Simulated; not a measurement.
Mo$_{3}$P$_{2}$ (P-62m, No. 189): the geometry relaxed with the program, DFT PBE, scalar-relativistic, plane waves, PAW; the starting structure was generated, so it need not be a known form of this composition.

```cif
data_structure
_symmetry_space_group_name_H-M 'P-62m'
_symmetry_Int_Tables_number 189
_cell_length_a 5.1942
_cell_length_b 5.1942
_cell_length_c 3.3033
_cell_angle_alpha 90.000
_cell_angle_beta 90.000
_cell_angle_gamma 120.000
_cell_volume 77.18
loop_
_atom_site_label
_atom_site_type_symbol
_atom_site_symmetry_multiplicity
_atom_site_Wyckoff_symbol
_atom_site_fract_x
_atom_site_fract_y
_atom_site_fract_z
_atom_site_occupancy
Mo1 Mo 3 f 0.29774 0.29774 0.00000 1
P1 P 2 d 0.33333 0.66667 0.50000 1
```

> What will a dark-field STEM-like image along [211] show? The image is simulated as a sum over atoms of Z^1.7, blurred by a 0.50 Å probe (no channelling). The probe carries 25 % of its weight in a tail 2.5 times as wide. Shot noise was added.

The columns repeat on a centred rectangular net of 3.10 × 5.19 Å (plane group cm). The brightest columns hold 1 Mo per repeat. The P columns make no clear peak of their own: they are too faint or too near a brighter column. The shortest distance between visible columns is 0.92 Å in projection (between Mo columns). Along the beam the structure repeats every 9.58 Å (by the cell; the image doesn't show it).

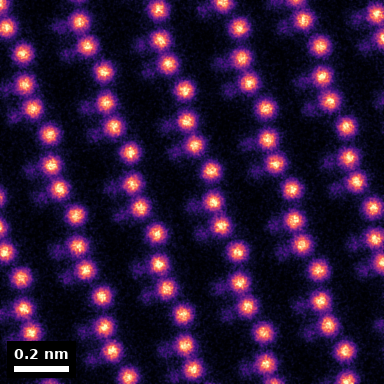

The simulated image.

Timing: the PBE cell relaxation behind this (5 atoms in its input) took 52 s of wall time on one thread (processor not recorded). Command: `dft run input.yaml --threads 1 --pin off --max-ram 2560MiB --backend cpu --events-out ev --progress --plain --runs-dir out`. The program was a development build.
